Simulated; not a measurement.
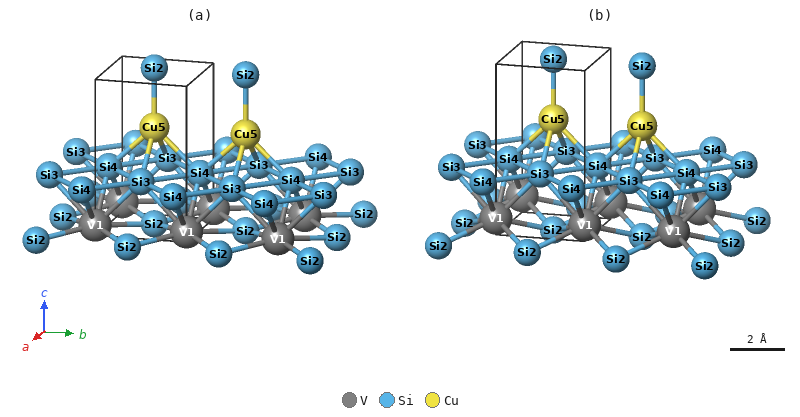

The structure of a crystal of VCuSi$_{3}$ (built on the tetragonal perovskite type) (coarse preliminary run) before (left) and after (right) a relaxation, at one scale.

A ball-and-stick model of the cell of the calculation, repeated 1 × 2 × 1 with one cell outlined, seen slightly off an axis.

Case: tetragonal perovskite type (P4mm, No. 99).

All numbers below come from DFT PBE, scalar-relativistic, plane waves, PAW.

The input:
```yaml
crystal:
  lattice:
    - [3.5571123393, 0.0, 0.0]
    - [0.0, 3.5571123393, 0.0]
    - [0.0, 0.0, 6.0216029217]
  atoms:
    - { symbol: V, position: [0.0, 0.0, 0.0659829929] }
    - { symbol: Si, position: [0.5, 0.5, 0.0215041006] }
    - { symbol: Si, position: [0.0, 0.5, 0.3664079347] }
    - { symbol: Si, position: [0.5, 0.0, 0.3664079347] }
    - { symbol: Cu, position: [0.5, 0.5, 0.6396970372] }
basis:
  ecutwfc: 420
kpoints:
  mp_grid: { grid: [6, 6, 4] }
hamiltonian:
  xc: pbe
scf:
  occupations: { method: gaussian, width: 0.1 }
  lower_state_search: "off"
output:
  forces: true
  stress: true
  eigenvalues: true
relax:
  adjacent_minimum: "off"
  f_tol: 0.04
  max_steps: 70
  cell: { stress_tol: 0.4 }
```

Run as
```bash
dft run input.yaml --threads 1 --pin off --max-ram 2560MiB --backend cpu --events-out ev --progress --plain --runs-dir out
```

Question: Summarise the run.

Answer: Over 6 accepted moves (9 points after the start) the energy falls by 19.0 meV per atom. The largest force component goes from 0.26 to 0.0056 eV/Å. Pressure: 0.04 GPa at the start and 0.00 GPa at the end. The line search rejected the trial step at point 4 of the run, counted from 0. At 2 points the geometry stayed and the basis and grid were re-selected for the new cell (energy shift of 0.7 meV per atom at most each time). The largest move relative to the cell is that of Si2, 0.26 Å along −c. Largest moves by element: Si 0.26 Å, V 0.21 Å, Cu 0.06 Å. Cell: a = b 3.557 → 3.457 Å (−2.8 %), c 6.022 → 6.592 Å (+9.5 %). Volume +3.4 %. Some distances before and after: Si2–Si3 2.734 → 3.119 Å, Si3–Si4 2.515 → 2.445 Å, V1–Si2 2.529 → 2.560 Å, Si2–Cu5 2.299 → 2.317 Å. Among the angles between lasting bonds that change: V1–Si2–V1 167.8° → 145.4°, V1–Si2–Cu5 96.1° → 107.3°, V1–Si2–V1 89.4° → 84.9°. The space group stays P4mm (No. 99). The run took 75 s on 1 thread of Arm Neoverse V2, with other jobs on the host, peak memory 0.36 GiB.
